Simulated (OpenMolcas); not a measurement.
## Run report: HO (charge −1), excited-state calculation (part 1 of 2)

HO, charge −1, multiplicity 3, SMILES [OH-], computed with CASPT2/ANO-RCC-VTZP, DKH2 (OpenMolcas 26.06).

The geometry is that of the parent species in another charge or spin state. The geometry comes from this level: PBE0-D4/def2-TZVPD.

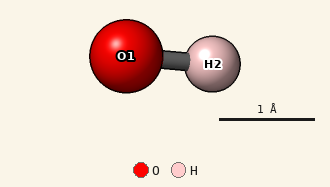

*The input geometry (ball-and-stick view, seen at a tilt; atoms are numbered from 1 in the order of the input).*

Bond lengths as drawn: H–O 0.96 Å.

### The input
```
* HO CASPT2
>>> EXPORT MOLCAS_PRINT=2

&GATEWAY
 Coord
 2
 angstrom
 O        0.411800      -0.131800       0.212500
 H       -0.411800       0.131800      -0.212500
 Basis=ANO-RCC-VTZP
 Group=NoSym

&SEWARD

&RASSCF
 FileOrb=$CurrDir/step2.RasOrb
 Spin=3
 Nactel=10 0 0
 Inactive=0
 Ras2=6
 OrbListing=Nothing

&CASPT2
 Imaginary=0.2

&RASSI
 NrOfJobIphs=1 all
 IphNames
 JOBMIX
 EJob
```

Machine: 1 thread of Arm Neoverse V2, 24 GiB of memory available, shared host.

Launched with:
```bash
export MOLCAS_MEM=1860
pymolcas step4.inp > step4.log
```

### The program's output
```
--- Start Module: gateway ---

                                              &GATEWAY

                       available to each process: 1.9 GB of memory, 1 thread

++    Symmetry information:
      ---------------------

                    Character Table for C1

                             E
                    a        1  x, y, xy, Rz, z, xz, Ry, yz, Rx, I
--

++    Basis set information:
      ----------------------

      Basis set label: O.ANO-RCC...4S3P2D1F.

      Electronic valence basis set:
      ------------------
      Associated Effective Charge   8.000000 au
      Associated Actual Charge      8.000000 au
      Nuclear Model: Point charge

      Shell  nPrim  nBasis  Cartesian Spherical Contaminant
         s      14       4        X
         p       9       3        X
         d       4       2                 X
         f       3       1                 X

      Basis set label: H.ANO-RCC...3S2P1D.

      Electronic valence basis set:
      ------------------
      Associated Effective Charge   1.000000 au
      Associated Actual Charge      1.000000 au
      Nuclear Model: Point charge

      Shell  nPrim  nBasis  Cartesian Spherical Contaminant
         s       8       3        X
         p       4       2        X
         d       3       1                 X
--

++    Molecular structure info:
      -------------------------

                    ************************************************
                    **** Cartesian Coordinates / bohr, angstrom ****
                    ************************************************

     Center  Label                x              y              z                     x              y              z
        1      O1               0.778189      -0.249066       0.401567              0.411800      -0.131800       0.212500
        2      H2              -0.778189       0.249066      -0.401567             -0.411800       0.131800      -0.212500
--

            Nuclear Potential Energy              4.39356704 au

--- Stop Module: gateway /rc=_RC_ALL_IS_WELL_ ---

--- Start Module: seward ---

                                              &SEWARD

                       available to each process: 1.9 GB of memory, 1 thread

               SEWARD will generate:
                  Multipole Moment integrals up to order  2
                  Kinetic Energy integrals
                  Nuclear Attraction integrals (point charge)
                  One-Electron Hamiltonian integrals
                  Velocity integrals
                  Relativistic Douglas-Kroll-Hess integrals:
                    - Parametrization         : EXP
                    - DKH order of Hamiltonian: 2
                    - DKH order of Properties : 0
                         - multipole moment operators
                         - electric potential operators
                         - contact operators
                  Orbital angular momentum around (  0.6859  -0.2195   0.3540 )
                  Velocity quadrupole around (  0.6859  -0.2195   0.3540 )
                  Atomic mean-field integrals
                  Two-Electron Repulsion integrals

                   Integrals are discarded if absolute value <: 1.00E-14
                   Integral cutoff threshold is set to       <: 1.00E-16

            Nuclear Potential Energy              4.39356704 au

      Basis set specifications :
      Symmetry species         a
      Basis functions           44

--- Stop Module: seward /rc=_RC_ALL_IS_WELL_ ---

--- Start Module: rasscf ---

                                              &RASSCF

                       available to each process: 1.9 GB of memory, 1 thread

      Header of the ONEINT file:
      --------------------------

      OrdInt status: non-squared

      Cartesian coordinates in angstrom:
      -----------------------------------------------------
      No.  Label        X            Y            Z
      -----------------------------------------------------
       1   O1         0.41180000  -0.13180000   0.21250000
       2   H2        -0.41180000   0.13180000  -0.21250000
      -----------------------------------------------------
      Nuclear repulsion energy =    4.39356704

++    Wave function specifications:
      -----------------------------

      Number of closed shell electrons           0
      Number of electrons in active shells      10
      Max number of holes in RAS1 space          0
      Max nr of electrons in RAS3 space          0
      Number of inactive orbitals                0
      Number of active orbitals                  6
      Number of secondary orbitals              38
      Spin quantum number                      1.0
      State symmetry                             1
--

++    Orbital specifications:
      -----------------------

      Symmetry species                           1
                                                 a
      Frozen orbitals                            0
      Inactive orbitals                          0
      Active orbitals                            6
      RAS1 orbitals                              0
      RAS2 orbitals                              6
      RAS3 orbitals                              0
      Secondary orbitals                        38
      Deleted orbitals                           0
      Number of basis functions                 44
--

++    CI expansion specifications:
      ----------------------------

      Number of CSFs                            15
      Number of determinants                    15
      Number of root(s) required                 1
      Root chosen for geometry opt.              1
      CI root used                               1

      highest root included in the CI            1
      max. size of the explicit Hamiltonian     15
--

++    Optimization specifications:
      ----------------------------

      RASSCF algorithm: Conventional
      Maximum number of macro iterations       200
      Maximum number of SX iterations          100
      Threshold for RASSCF energy            1.000E-08
      Threshold for max MO rotation          1.000E-01
      Threshold for max BLB element          1.000E-04
      Level shift parameter                  5.000E-01
      Make Quasi-Newton update
--

      The MO-coefficients are taken from the file:
      step2.RasOrb
      Title: RASSCF average (pseudo-natural) orbitals

      Total molecular charge   -1.00

      ************************************************************************************************************************
      *                                            Wave function control section                                             *
      ************************************************************************************************************************

                                         RASSCF iterations: Energy and convergence statistics
                                         ----------------------------------------------------

          iter iter root      energy       change     param      element    value   shift minimum  type update hh:mm:ss
 Nr of preliminary CI iterations:   1
 ###############################################################################
 ###    WARNING: Problems in orbital optimization.                           ###
 ###############################################################################
  Warning: In symmetry  1, orbital p=   1 has diagonal density matrix element D(p,p) close to two. (2 - D(p,p))=  1.105460E-08
        1   1   17    1   -75.41746833    0.00E+00  -6.24E-02    4  21 1 -6.96E-02*  0.26   0.00    SX    NO    0:00:00
 ###############################################################################
 ###    WARNING: Problems in orbital optimization.                           ###
 ###############################################################################
  Warning: In symmetry  1, orbital p=   1 has diagonal density matrix element D(p,p) close to two. (2 - D(p,p))=  9.066881E-11
        2   1    7    1   -75.42917369   -1.17E-02* -1.29E-02    2  38 1  3.76E-02*  0.25   0.00    SX    NO    0:00:00
 ###############################################################################
 ###    WARNING: Problems in orbital optimization.                           ###
 ###############################################################################
  Warning: In symmetry  1, orbital p=   1 has diagonal density matrix element D(p,p) close to two. (2 - D(p,p))=  1.081005E-09
        3   1    7    1   -75.43058424   -1.41E-03*  8.62E-03    5  22 1 -8.41E-03*  0.25   0.00    SX    NO    0:00:00
 ###############################################################################
 ###    WARNING: Problems in orbital optimization.                           ###
 ###############################################################################
  Warning: In symmetry  1, orbital p=   1 has diagonal density matrix element D(p,p) close to two. (2 - D(p,p))=  4.308760E-10
        4   1    6    1   -75.43085150   -2.67E-04*  5.70E-03    3  14 1  4.25E-03*  0.25   0.00    SX    NO    0:00:00
 ###############################################################################
 ###    WARNING: Problems in orbital optimization.                           ###
 ###############################################################################
  Warning: In symmetry  1, orbital p=   1 has diagonal density matrix element D(p,p) close to two. (2 - D(p,p))=  6.808150E-10
        5   1    6    1   -75.43093013   -7.86E-05*  9.10E-03    6  10 1 -2.08E-03*  0.25   1.68    QN   YES    0:00:00
 ###############################################################################
 ###    WARNING: Problems in orbital optimization.                           ###
 ###############################################################################
  Warning: In symmetry  1, orbital p=   1 has diagonal density matrix element D(p,p) close to two. (2 - D(p,p))=  7.492726E-10
        6   1    6    1   -75.43097901   -4.89E-05* -2.25E-03    4  21 1 -1.23E-03*  0.25   1.19    QN   YES    0:00:00
 ###############################################################################
 ###    WARNING: Problems in orbital optimization.                           ###
 ###############################################################################
  Warning: In symmetry  1, orbital p=   1 has diagonal density matrix element D(p,p) close to two. (2 - D(p,p))=  7.399052E-10
        7   1    5    1   -75.43098222   -3.21E-06*  5.38E-04    4  21 1 -3.31E-04*  0.25   1.23    QN   YES    0:00:00
 ###############################################################################
 ###    WARNING: Problems in orbital optimization.                           ###
 ###############################################################################
  Warning: In symmetry  1, orbital p=   1 has diagonal density matrix element D(p,p) close to two. (2 - D(p,p))=  7.421423E-10
        8   1    5    1   -75.43098262   -3.92E-07*  1.47E-04    5  22 1  1.20E-04*  0.25   1.30    QN   YES    0:00:00
 ###############################################################################
 ###    WARNING: Problems in orbital optimization.                           ###
 ###############################################################################
  Warning: In symmetry  1, orbital p=   1 has diagonal density matrix element D(p,p) close to two. (2 - D(p,p))=  7.455740E-10
        9   1    4    1   -75.43098266   -4.70E-08*  5.45E-05    2  17 1  2.58E-05   0.25   1.15    QN   YES    0:00:00
 ###############################################################################
 ###    WARNING: Problems in orbital optimization.                           ###
 ###############################################################################
  Warning: In symmetry  1, orbital p=   1 has diagonal density matrix element D(p,p) close to two. (2 - D(p,p))=  7.462924E-10
       10   1    4    1   -75.43098267   -2.89E-09  -2.59E-05    2  17 1  9.55E-06   0.25   1.34    QN   YES    0:00:00
      Convergence after 10 iterations
       11   1    4    1   -75.43098267   -5.01E-10  -2.59E-05    5  22 1 -3.87E-06   0.25   1.34    QN   YES    0:00:00
```

Time and hardware: the OpenMolcas run behind this (2 atoms in its input) took 3.3 s of wall time on one thread of Arm Neoverse V2. The machine was shared, so the time is rough.
